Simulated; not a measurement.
# Simulated STM of Pt(110)-(1x3)-I, longbridge site

Wanted: filled- and empty-state images of Pt(110)-(1x3)-I, longbridge site.

Calculated with an electronic-structure code; plane-wave DFT, PBE, built-in PAW, in the first sound run; inputs show where later runs differ.

### 1. Starting point

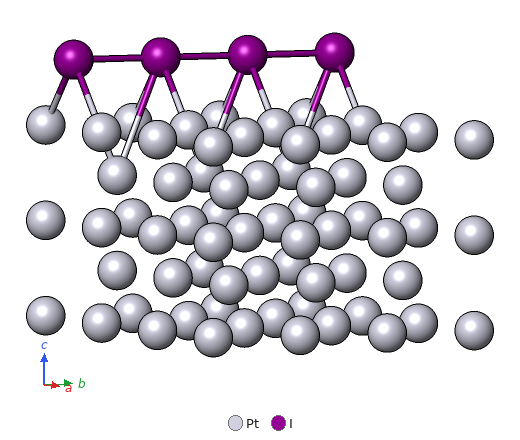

The starting structure, seen from the side, with the c axis up (platinum light grey, iodine purple). 1×3×1 cells are drawn. Bonds to atoms that aren't drawn are left out. Some periodic images of atoms are drawn too.

The cell holds 16 atoms: 15 Pt and 1 I. Cell: a = 11.760 Å, b = 2.772 Å, c = 24.550 Å, α = 90.0°, β = 90.0°, γ = 90.0°. Vacuum lies along c.

As a file:

```cif
data_structure
_symmetry_space_group_name_H-M 'P 1'
_symmetry_Int_Tables_number 1
_cell_length_a 11.7600
_cell_length_b 2.7719
_cell_length_c 24.5496
_cell_angle_alpha 90.000
_cell_angle_beta 90.000
_cell_angle_gamma 90.000
_cell_volume 800.24
loop_
_atom_site_label
_atom_site_type_symbol
_atom_site_fract_x
_atom_site_fract_y
_atom_site_fract_z
_atom_site_occupancy
Pt1 Pt 0.00000 0.00000 0.34624 1
Pt2 Pt 0.33333 0.00000 0.34624 1
Pt3 Pt 0.66667 0.00000 0.34624 1
Pt4 Pt 0.16667 0.50000 0.40269 1
Pt5 Pt 0.50000 0.50000 0.40269 1
Pt6 Pt 0.83333 0.50000 0.40269 1
Pt7 Pt 0.00000 0.00000 0.45915 1
Pt8 Pt 0.33333 0.00000 0.45915 1
Pt9 Pt 0.66667 0.00000 0.45915 1
Pt10 Pt 0.16667 0.50000 0.51560 1
Pt11 Pt 0.50000 0.50000 0.51560 1
Pt12 Pt 0.83333 0.50000 0.51560 1
Pt13 Pt 0.00000 0.00000 0.57206 1
Pt14 Pt 0.33333 0.00000 0.57206 1
Pt15 Pt 0.66667 0.00000 0.57206 1
I16 I 0.16667 0.00000 0.65376 1
```

### 2. Relaxing the slab

The structure is relaxed first, because levels and dipoles at a surface follow the positions of the outer atoms.

Input file input.yaml:

```yaml
crystal:
  lattice:
    - [11.76, 0.0, 0.0]
    - [0.0, 2.7718585823, 0.0]
    - [0.0, 0.0, 24.5495586338]
  atoms:
    - { symbol: Pt, position: [0.0, 0.0, 0.346238404] }
    - { symbol: Pt, position: [0.33333333, 0.0, 0.346238404] }
    - { symbol: Pt, position: [0.66666667, 0.0, 0.346238404] }
    - { symbol: Pt, position: [0.16666667, 0.5, 0.4026927506] }
    - { symbol: Pt, position: [0.5, 0.5, 0.4026927506] }
    - { symbol: Pt, position: [0.83333333, 0.5, 0.4026927506] }
    - { symbol: Pt, position: [0.0, 0.0, 0.4591470971] }
    - { symbol: Pt, position: [0.33333333, 0.0, 0.4591470971] }
    - { symbol: Pt, position: [0.66666667, 0.0, 0.4591470971] }
    - { symbol: Pt, position: [0.16666667, 0.5, 0.5156014437] }
    - { symbol: Pt, position: [0.5, 0.5, 0.5156014437] }
    - { symbol: Pt, position: [0.83333333, 0.5, 0.5156014437] }
    - { symbol: Pt, position: [0.0, 0.0, 0.5720557902] }
    - { symbol: Pt, position: [0.33333333, 0.0, 0.5720557902] }
    - { symbol: Pt, position: [0.66666667, 0.0, 0.5720557902] }
    - { symbol: I, position: [0.1666666667, 0.0, 0.653761596] }
kpoints:
  mp_grid: { grid: [3, 10, 1] }
hamiltonian:
  xc: pbe
scf:
  occupations: { method: fermi_dirac, width: 0.1 }
  convergence: { dr2_threshold: 1.0e-08 }
efield:
  axis: 3
  dipole_correction: true
  ramp_position: 0.97
  ramp_width: 0.06
relax:
  f_tol: 0.015
  max_steps: 90
  constraints: [{ sites: [0, 1, 2, 3, 4, 5] }]
output:
  write_potential: true
  write_density: true
  volumetric_format: npy
```

Command:

```sh
$ dft run input.yaml --threads 4 --pin off --max-ram 12288MiB --backend cpu --events-out ev --progress --plain --runs-dir out
```

Numbers of over 12 decimals in the logs are rounded to 6 here.

The program printed:

```text
Engine: dft, aarch64-unknown-linux-gnu
Pseudopotentials: kind: paw
Pseudopotential: Pt, paw, valence charge 18, recommended cutoff 420 eV (normal), Pt.paw
Pseudopotential: I, paw, valence charge 17, recommended cutoff 420 eV (normal), I.paw
Functional definition: PBE
  parameter kappa = 0.804
  parameter beta = 0.066725
  exchange = pbe_x(kappa = kappa, mu = beta*pi^2/3)
  correlation = pbe_c(beta = beta)
Crystal: 16 atoms, lattice volume = 800.243 Å³
Basis set: ecut = 420 eV, 15685 PW (Γ), exchange–correlation on 160×40×360 points (8 copies of the dense FFT grid, shifted against one another)
Bands: 173, of which v1, the nominal top of the filled ones, is band 144 counted from 1 (143 counted from 0)
Symmetry: 4 space group operations
Space group: Pmm2 (ITA 25), of the structure as read, at distance tolerance 9.3e-5 Å
k-points: 12 of 30
Non-local potential: Pt, projectors of the file, l = 0: 3, l = 1: 2, l = 2: 2, l = 3: 1
Non-local potential: I, projectors of the file, l = 0: 2, l = 1: 2, l = 2: 2, l = 3: 2
PAW form: soft (Blöchl's): semilocal exchange-correlation on the pseudo side does not see the compensation charge
PAW one-centre angular grid: Pt, 590 points (default); XC on 64 Gauss nodes
PAW one-centre angular grid: I, 590 points (default); XC on 64 Gauss nodes
Initial density: superposition of atomic densities (neutral atoms: chi_scale 0, normalization atom), corrected by the library's trained network
Initial wavefunctions: pseudopotential atomic-orbital guess
Functional: x = pbe(κ = 0.804, μ = 0.219515), c = pbe(β = 0.066725)
SCF iter   1: F=—  HF=-195351.318272 eV  |F-HF|=—  |Δ(HF+E_count)|=         —  Δρ=1.06e-2  dr2=8.64e0  ethr=1.77e-3  p=0.069 e·Å  D=1.57e-2 V/Å  ΔV_dip=-0.38 eV  dr2_dipole=2.05e0  V_vac-E_F(+/−)=4.53/4.92 eV  ⟨swp⟩=7.6  Hψ=8911  notcnv=0  defer=78
efield: sawtooth ramp at fractional position 0.9700 (set: `efield.ramp_position`, or a place that a band, a saddle search or an elastic batch's reference lends), width 0.0600; the density the first Hamiltonian is built on has a dipole p = 0.069 e·Å; the dipole correction subtracts the counter field D = 1.57e-2 V/Å, which shifts the + side's vacuum level by -0.38 eV against the − side's; the planar-averaged density in the ramp window peaks in size at 6.7e-6 e/Å³
preconditioner: auto → LDOS  [metal: Δε(μ)=0.009 eV  Ē_g=7.073 eV  σ=0.100 eV  W_gap=0.02  n_scr=126 (ndim 8)  ℏωp=16.4 eV  f_vac=0.618  D(μ)=26.21/eV (n_scr^D=172)  β→1.0]
SCF iter   2: F=—  HF=-195351.173437 eV  |F-HF|=—  |Δ(HF+E_count)|=   1.45e-1  Δρ=4.57e-3  dr2=2.17e-1  ethr=1.77e-3  p=0.138 e·Å  D=3.11e-2 V/Å  ΔV_dip=-0.76 eV  dr2_dipole=4.44e-3  V_vac-E_F(+/−)=4.49/5.26 eV  ⟨swp⟩=2.0  Hψ=2479  notcnv=0  defer=137
SCF iter   3: F=—  HF=-195351.174273 eV  |F-HF|=—  |Δ(HF+E_count)|=   8.36e-4  Δρ=2.46e-3  dr2=1.61e-1  ethr=7.54e-5  p=0.134 e·Å  D=3.04e-2 V/Å  ΔV_dip=-0.75 eV  dr2_dipole=6.11e-3  V_vac-E_F(+/−)=4.44/5.19 eV  ⟨swp⟩=2.2  Hψ=3424  notcnv=0  defer=144
SCF iter   4: F=—  HF=-195351.155879 eV  |F-HF|=—  |Δ(HF+E_count)|=   1.84e-2  Δρ=9.06e-4  dr2=1.40e-2  ethr=5.60e-5  p=0.140 e·Å  D=3.17e-2 V/Å  ΔV_dip=-0.78 eV  dr2_dipole=2.89e-5  V_vac-E_F(+/−)=4.48/5.26 eV  ⟨swp⟩=2.0  Hψ=2858  notcnv=0  defer=144
SCF iter   5: F=—  HF=-195351.155795 eV  |F-HF|=—  |Δ(HF+E_count)|=   8.38e-5  Δρ=3.93e-4  dr2=5.64e-3  ethr=4.89e-6  p=0.142 e·Å  D=3.20e-2 V/Å  ΔV_dip=-0.79 eV  dr2_dipole=4.33e-5  V_vac-E_F(+/−)=4.48/5.26 eV  ⟨swp⟩=2.0  Hψ=2911  notcnv=0  defer=144
SCF iter   6: F=—  HF=-195351.155539 eV  |F-HF|=—  |Δ(HF+E_count)|=   2.56e-4  Δρ=1.63e-4  dr2=6.46e-4  ethr=1.96e-6  p=0.142 e·Å  D=3.21e-2 V/Å  ΔV_dip=-0.79 eV  dr2_dipole=1.47e-6  V_vac-E_F(+/−)=4.48/5.27 eV  ⟨swp⟩=1.8  Hψ=2201  notcnv=0  defer=144
SCF iter   7: F=—  HF=-195351.155542 eV  |F-HF|=—  |Δ(HF+E_count)|=   2.89e-6  Δρ=6.26e-5  dr2=5.87e-5  ethr=2.25e-7  p=0.143 e·Å  D=3.23e-2 V/Å  ΔV_dip=-0.79 eV  dr2_dipole=9.95e-8  V_vac-E_F(+/−)=4.48/5.28 eV  ⟨swp⟩=2.0  Hψ=2708  notcnv=0  defer=144
SCF iter   8: F=—  HF=-195351.155563 eV  |F-HF|=—  |Δ(HF+E_count)|=   2.17e-5  Δρ=2.78e-5  dr2=1.45e-5  ethr=2.05e-8  p=0.143 e·Å  D=3.23e-2 V/Å  ΔV_dip=-0.79 eV  dr2_dipole=7.50e-9  V_vac-E_F(+/−)=4.48/5.28 eV  ⟨swp⟩=2.1  Hψ=2841  notcnv=0  defer=144
SCF iter   9: F=—  HF=-195351.154996 eV  |F-HF|=—  |Δ(HF+E_count)|=   5.68e-4  Δρ=1.28e-5  dr2=3.93e-6  ethr=5.06e-9  p=0.143 e·Å  D=3.23e-2 V/Å  ΔV_dip=-0.79 eV  dr2_dipole=2.99e-8  V_vac-E_F(+/−)=4.48/5.28 eV  ⟨swp⟩=2.0  Hψ=2858  notcnv=0  defer=142
SCF iter  10: F=—  HF=-195351.154995 eV  |F-HF|=—  |Δ(HF+E_count)|=   1.77e-7  Δρ=5.96e-6  dr2=5.07e-7  ethr=1.37e-9  p=0.143 e·Å  D=3.23e-2 V/Å  ΔV_dip=-0.79 eV  dr2_dipole=1.63e-10  V_vac-E_F(+/−)=4.48/5.28 eV  ⟨swp⟩=2.0  Hψ=2771  notcnv=0  defer=142
SCF iter  11: F=—  HF=-195351.154996 eV  |F-HF|=—  |Δ(HF+E_count)|=   1.10e-6  Δρ=1.96e-6  dr2=6.76e-8  ethr=1.77e-10  p=0.143 e·Å  D=3.23e-2 V/Å  ΔV_dip=-0.79 eV  dr2_dipole=1.42e-9  V_vac-E_F(+/−)=4.48/5.28 eV  ⟨swp⟩=2.0  Hψ=2895  notcnv=0  defer=142
SCF iter  12: F=—  HF=-195351.154997 eV  |F-HF|=—  |Δ(HF+E_count)|=   2.96e-7  Δρ=8.40e-7  dr2=1.78e-8  ethr=2.36e-11  p=0.143 e·Å  D=3.23e-2 V/Å  ΔV_dip=-0.79 eV  dr2_dipole=1.08e-9  V_vac-E_F(+/−)=4.48/5.28 eV  ⟨swp⟩=2.0  Hψ=2865  notcnv=0  defer=142
SCF iter  13: F=-195351.154997 eV  HF=-195351.154997 eV  |F-HF|=1.22e-8  |Δ(HF+E_count)|=   5.49e-8  Δρ=4.77e-7  dr2=5.03e-9  ethr=3.48e-12  p=0.143 e·Å  D=3.23e-2 V/Å  ΔV_dip=-0.79 eV  dr2_dipole=3.02e-10  V_vac-E_F(+/−)=4.48/5.28 eV  ⟨swp⟩=9.0  Hψ=12931  notcnv=0
SCF 1 converged in 13 iterations: F = -195351.154997 eV  dr2 = 5.03e-9
  greatest PAW one-centre occupation: 1.000 electrons in one spin orbital (limit 2), on the Pt atom at site 7 (counted from 0), in its partial waves of l = 0
relax step   1: F+E_penalty+E_count = -195351.15499683 eV  Δ(F+E_penalty+E_count) = +0.000e0 eV  max|allowed force component| = 1.243e0 eV/Å  Δτ_max = 0.0000 Å  (13 SCF iters, accepted)
Initial density: handed on by an earlier stage of this run
Initial wavefunctions: those handed on with the density
iter 1 solved again at ethr=4.12e-4 eV; its pass at ethr=3.10e-3 eV (dr2=1.18e0 eV) is discarded
SCF iter   1: F=—  HF=-195351.487388 eV  |F-HF|=—  |Δ(HF+E_count)|=         —  Δρ=8.78e-3  dr2=1.18e0  ethr=4.12e-4  p=0.143 e·Å  D=3.23e-2 V/Å  ΔV_dip=-0.79 eV  dr2_dipole=2.28e-1  V_vac-E_F(+/−)=4.49/5.28 eV  ⟨swp⟩=1.2  Hψ=7599  notcnv=0  defer=124
[...]
SCF iter   1: F=—  HF=-195351.466285 eV  |F-HF|=—  |Δ(HF+E_count)|=         —  Δρ=1.17e-3  dr2=1.87e-2  ethr=8.04e-5  p=0.173 e·Å  D=3.91e-2 V/Å  ΔV_dip=-0.96 eV  dr2_dipole=2.18e-4  V_vac-E_F(+/−)=4.35/5.31 eV  ⟨swp⟩=2.9  Hψ=3689  notcnv=0  defer=141
efield: sawtooth ramp at fractional position 0.9700 (set: `efield.ramp_position`, or a place that a band, a saddle search or an elastic batch's reference lends), width 0.0600; the density the first Hamiltonian is built on has a dipole p = 0.173 e·Å; the dipole correction subtracts the counter field D = 3.91e-2 V/Å, which shifts the + side's vacuum level by -0.96 eV against the − side's; the planar-averaged density in the ramp window peaks in size at 3.2e-6 e/Å³
preconditioner: auto → LDOS  [metal: Δε(μ)=0.011 eV  Ē_g=7.061 eV  σ=0.100 eV  W_gap=0.03  n_scr=126 (ndim 8)  ℏωp=16.4 eV  f_vac=0.616  D(μ)=26.74/eV (n_scr^D=180)  β→1.0]
SCF iter   2: F=—  HF=-195351.465446 eV  |F-HF|=—  |Δ(HF+E_count)|=   8.39e-4  Δρ=3.95e-4  dr2=2.00e-3  ethr=6.51e-6  p=0.173 e·Å  D=3.91e-2 V/Å  ΔV_dip=-0.96 eV  dr2_dipole=3.94e-5  V_vac-E_F(+/−)=4.35/5.31 eV  ⟨swp⟩=2.0  Hψ=3546  notcnv=0  defer=141
SCF iter   3: F=—  HF=-195351.465351 eV  |F-HF|=—  |Δ(HF+E_count)|=   9.50e-5  Δρ=3.07e-4  dr2=1.34e-3  ethr=6.98e-7  p=0.173 e·Å  D=3.91e-2 V/Å  ΔV_dip=-0.96 eV  dr2_dipole=4.14e-5  V_vac-E_F(+/−)=4.35/5.31 eV  ⟨swp⟩=2.3  Hψ=3203  notcnv=0  defer=141
SCF iter   4: F=—  HF=-195351.465119 eV  |F-HF|=—  |Δ(HF+E_count)|=   2.32e-4  Δρ=5.79e-5  dr2=6.25e-5  ethr=4.67e-7  p=0.173 e·Å  D=3.91e-2 V/Å  ΔV_dip=-0.96 eV  dr2_dipole=1.16e-6  V_vac-E_F(+/−)=4.35/5.31 eV  ⟨swp⟩=2.0  Hψ=3114  notcnv=0  defer=141
SCF iter   5: F=—  HF=-195351.465143 eV  |F-HF|=—  |Δ(HF+E_count)|=   2.41e-5  Δρ=3.57e-5  dr2=2.96e-5  ethr=2.18e-8  p=0.173 e·Å  D=3.91e-2 V/Å  ΔV_dip=-0.96 eV  dr2_dipole=4.92e-7  V_vac-E_F(+/−)=4.35/5.31 eV  ⟨swp⟩=3.1  Hψ=3735  notcnv=0  defer=141
SCF iter   6: F=—  HF=-195351.465169 eV  |F-HF|=—  |Δ(HF+E_count)|=   2.68e-5  Δρ=1.78e-5  dr2=7.54e-6  ethr=1.03e-8  p=0.173 e·Å  D=3.91e-2 V/Å  ΔV_dip=-0.96 eV  dr2_dipole=1.72e-7  V_vac-E_F(+/−)=4.35/5.31 eV  ⟨swp⟩=2.0  Hψ=2451  notcnv=0  defer=141
SCF iter   7: F=—  HF=-195351.464595 eV  |F-HF|=—  |Δ(HF+E_count)|=   5.74e-4  Δρ=5.38e-6  dr2=7.41e-7  ethr=2.63e-9  p=0.173 e·Å  D=3.91e-2 V/Å  ΔV_dip=-0.96 eV  dr2_dipole=1.18e-9  V_vac-E_F(+/−)=4.35/5.31 eV  ⟨swp⟩=2.1  Hψ=2644  notcnv=0  defer=141
SCF iter   8: F=—  HF=-195351.464596 eV  |F-HF|=—  |Δ(HF+E_count)|=   2.87e-7  Δρ=2.27e-6  dr2=8.24e-8  ethr=2.58e-10  p=0.173 e·Å  D=3.91e-2 V/Å  ΔV_dip=-0.96 eV  dr2_dipole=1.86e-9  V_vac-E_F(+/−)=4.35/5.31 eV  ⟨swp⟩=2.2  Hψ=2734  notcnv=0  defer=141
SCF iter   9: F=—  HF=-195351.464596 eV  |F-HF|=—  |Δ(HF+E_count)|=   1.37e-7  Δρ=8.47e-7  dr2=1.40e-8  ethr=2.87e-11  p=0.173 e·Å  D=3.91e-2 V/Å  ΔV_dip=-0.96 eV  dr2_dipole=3.88e-11  V_vac-E_F(+/−)=4.35/5.31 eV  ⟨swp⟩=2.1  Hψ=2975  notcnv=0  defer=141
SCF iter  10: F=-195351.464596 eV  HF=-195351.464596 eV  |F-HF|=8.67e-9  |Δ(HF+E_count)|=   1.95e-8  Δρ=4.94e-7  dr2=4.25e-9  ethr=3.48e-12  p=0.173 e·Å  D=3.91e-2 V/Å  ΔV_dip=-0.96 eV  dr2_dipole=4.67e-11  V_vac-E_F(+/−)=4.35/5.31 eV  ⟨swp⟩=9.0  Hψ=13147  notcnv=0
SCF 6 converged in 10 iterations: F = -195351.464596 eV  dr2 = 4.25e-9
relax step   6: F+E_penalty+E_count = -195351.46459579 eV  Δ(F+E_penalty+E_count) = -1.041e-3 eV  max|allowed force component| = 1.038e-2 eV/Å  Δτ_max = 0.0170 Å  (10 SCF iters, accepted)
NSCF: frozen V_eff on 12 k-points
the band table was solved once a step of the walk had ended and its energy, with any forces and stress, was formed, with the checks that follow a solve (9998 applications of the Hamiltonian). They found nothing against the state; the energy, forces and stress were not computed again (output.eigenvalues in the input reference)
SCF converged after 10 iterations
Free energy (F): -195351.464596 eV
Harris-Foulkes:  -195351.464596 eV  (|F-HF|=8.67e-9)
Internal energy: -195350.599953 eV  (E = F + TS)
E sigma→0 (E₀):  -195351.032274 eV
Entropy (-TS):   -0.864643 eV (-54.040 meV/atom)
Fermi energy:    3.663872 eV
Dipole field:    D = 0.039072 V/Å  (p = 0.172792 e·Å, saw-weighted, corrected)
Work function:   Φ+ = 4.3502 eV   Φ− = 5.3094 eV
Levels:          The Fermi level and band energies are counted from a zero that moves with the ramp; work functions are not
--- Per-component energies (eV) ---
  E_band       = -7578.311187
  E_kinetic    = 9738.755328
  E_local      = -460024.889969  (includes V_loc(G=0)·N_el)
  E_nonlocal   = 2913.119083
  E_hartree    = 224592.304005
  E_xc         = -4041.727135
  E_vxc        = -4652.766176  (∫ρ·V_xc dr)
  E_paw        = -146626.751991  (= ΣΔE_a)
  E_vpaw       = -4744.444775  (= ΣTr[D̂ρ^β])
  E_aug_tail   = 0.002987  (compensation charges beyond the density's cutoff)
  E_efield     = 0.003376  (sawtooth field / dipole correction)
  E_vefield    = 7.301067  (∫n·V_field dr)
  E_ewald      = 178098.584363
  E_smearing   = -0.864643  (= −TS)
  E_closure    = -0.000000  (closes the sum)
  Σ components = -195351.464596   (vs F -195351.464596, Δ=0.00e0)
--- Forces (eV/Å), atoms counted from 1 ---
  atom   1  Pt    -0.03006407     0.00000000     0.62543548
  atom   2  Pt     0.03006407     0.00000000     0.62543548
  atom   3  Pt     0.00000000     0.00000000     0.71155085
  atom   4  Pt     0.00000000     0.00000000    -0.91659102
  atom   5  Pt    -0.13658371     0.00000000    -0.52680850
  atom   6  Pt     0.13658371     0.00000000    -0.52680850
  atom   7  Pt     0.00271340     0.00000000     0.00077831
  atom   8  Pt    -0.00271340     0.00000000     0.00077831
  atom   9  Pt     0.00000000     0.00000000     0.01038435
  atom  10  Pt     0.00000000     0.00000000    -0.00485958
  atom  11  Pt    -0.00303305     0.00000000     0.00432870
  atom  12  Pt     0.00303305     0.00000000     0.00432870
  atom  13  Pt    -0.00718093     0.00000000    -0.00389679
  atom  14  Pt     0.00718093     0.00000000    -0.00389679
  atom  15  Pt     0.00000000     0.00000000    -0.00272353
  atom  16  I      0.00000000     0.00000000     0.00256222
  max |Σ_I F_I| component: 2.28e-6 eV/Å
--- Band table (eV; the first three rows and the last of 12) ---
  k-point 0: bands = [... 140 lower, 3.4471, 3.5072, 3.5090, 3.5819, 3.6024, 3.6558, 3.6704, 3.7521, ... 25 higher]
  k-point 1: bands = [... 140 lower, 3.3093, 3.3759, 3.4211, 3.4934, 3.5172, 3.5766, 3.6057, 3.6645, ... 25 higher]
  k-point 2: bands = [... 140 lower, 3.1491, 3.1996, 3.2568, 3.4266, 3.4815, 3.4925, 3.6261, 3.9194, ... 25 higher]
  k-point 11: bands = [... 140 lower, 3.9257, 3.9699, 4.1883, 4.2220, 4.9353, 5.6127, 5.6180, 5.7460, ... 25 higher]
--- Relaxed structure (6 steps of the walk, 6 accepted, 0 SCFs on fresh bases) ---
  F+E_penalty+E_count = -195351.46459579 eV   max|allowed force component| = 1.038e-2 eV/Å
  atoms:
    - { symbol: Pt, position: [1.6666666657894067e-9, 0.0, 0.346238404] }
    - { symbol: Pt, position: [0.333333, 0.0, 0.346238404] }
    - { symbol: Pt, position: [0.666667, 0.0, 0.346238404] }
    - { symbol: Pt, position: [0.166667, 0.500000, 0.402693] }
    - { symbol: Pt, position: [0.500000, 0.500000, 0.402693] }
    - { symbol: Pt, position: [0.833333, 0.500000, 0.402693] }
    - { symbol: Pt, position: [-0.00202874, 0.0, 0.461767] }
    - { symbol: Pt, position: [0.335362, 0.0, 0.461767] }
    - { symbol: Pt, position: [0.666667, 0.0, 0.460742] }
    - { symbol: Pt, position: [0.166667, 0.500000, 0.517715] }
    - { symbol: Pt, position: [0.494587, 0.500000, 0.525655] }
    - { symbol: Pt, position: [0.838746, 0.500000, 0.525655] }
    - { symbol: Pt, position: [0.00750883, 0.0, 0.578611] }
    - { symbol: Pt, position: [0.325825, 0.0, 0.578611] }
    - { symbol: Pt, position: [0.666667, 0.0, 0.571245] }
    - { symbol: I, position: [0.166667, 0.0, 0.657723] }
```

Wall time 6.5 min (4 threads of Arm Neoverse V1, shared host); peak memory 3.1 GiB.

The steps of the relaxation:

```
step  energy less that of the first step (eV)  largest force component (eV/Å)
   1                                   0.0000                          1.2431
   2                                  -0.2670                          0.3172
   3                                  -0.2978                          0.2082
   4                                  -0.3079                          0.0559
   5                                  -0.3086                          0.0662
   6                                  -0.3096                          0.0104
```

Forces are held to the 4 operations that the run works with; a distortion that breaks them can't arise in this run.

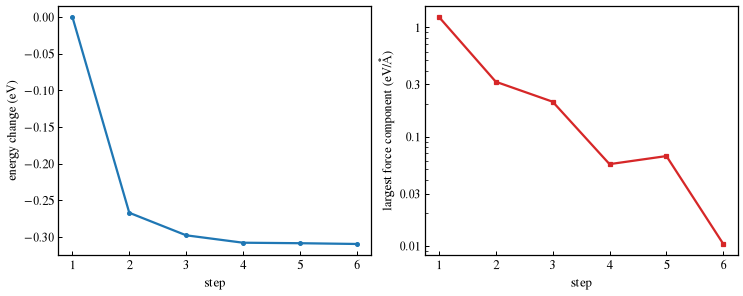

Energy and largest force along the relaxation.

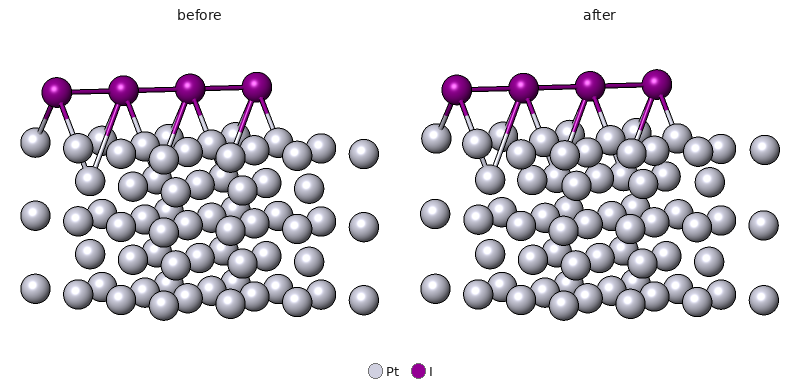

Before and after, at one scale. Bonds to atoms that aren't drawn are left out.

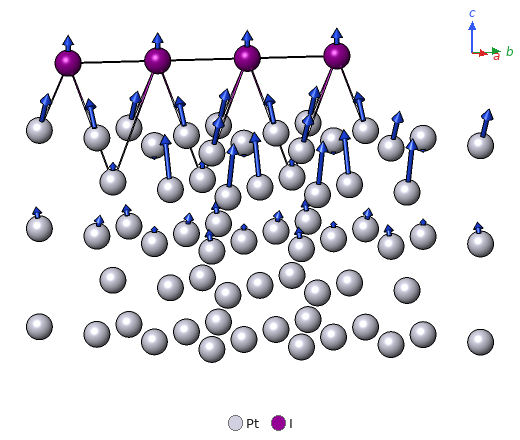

Displacements in the relaxation, exaggerated; the longest in the cell stands for 0.25 Å. Bonds to atoms that aren't drawn are left out. 1×3×1 cells are drawn. Some periodic images of atoms are drawn too.

The atoms that moved most (Å):

```csv
atom,dx,dy,dz,length
Pt12,0.064,0.000,0.247,0.255
Pt11,-0.064,0.000,0.247,0.255
Pt13,0.088,0.000,0.161,0.184
Pt14,-0.088,0.000,0.161,0.184
I16,0.000,0.000,0.097,0.097
Pt8,0.024,0.000,0.064,0.069
Pt7,-0.024,0.000,0.064,0.069
Pt10,0.000,0.000,0.052,0.052
```

This step gave:

* energy at zero smearing: -195351.0323 eV
* work function, upper face: 4.350 eV
* work function, lower face: 5.309 eV
* dipole along the normal: 0.1728 e·Å
* step between the vacuum levels: -0.9592 eV

The relaxation took 6 steps and lowered the energy by 0.31 eV; the largest force on the free atoms ends at 0.010 eV/Å.

The work function of the upper face is 4.35 eV.

[end of part 1 of 3]

[Logs are printed without paths, hosts, clocks, repeated set-up lines and the standing remarks that a program may print on its own settings, such as how far it seeks lower states.]

[Hosts, paths, dates, database ids (printed as entryN), source tags and the programs' standing remarks are cut or masked in the printed files.]
